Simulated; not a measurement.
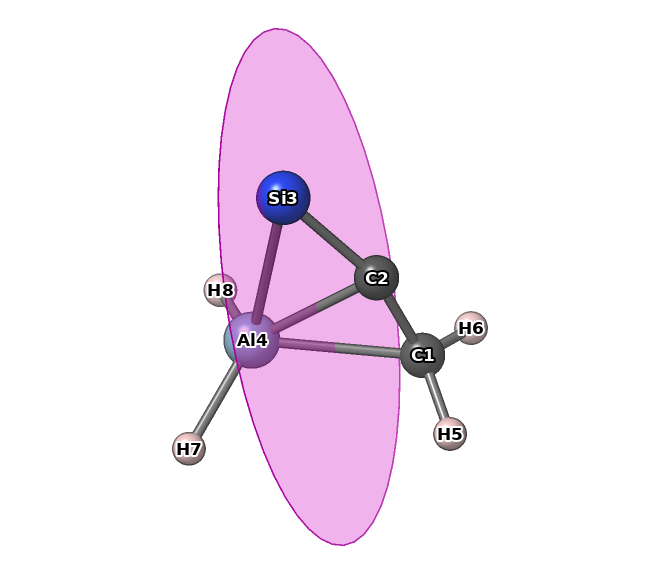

A disc through the centre of mass is drawn in. Atoms fade into the background with distance from the viewer. Charge −1, singlet. The geometry was computed by an optimisation with PBE-D4/def2-SVPD. No frequency run is at hand to confirm it as a minimum.

Is the plane of the disc a mirror plane of the structure?

Answer. No. The point group is Cs, with 1 mirror plane, and this plane isn't one of its mirror planes.

Cost: the run behind this (8 atoms in its input) needed 37 s of wall time on 2 threads of Arm Neoverse V2. The host was shared with other jobs. The program was a development build.
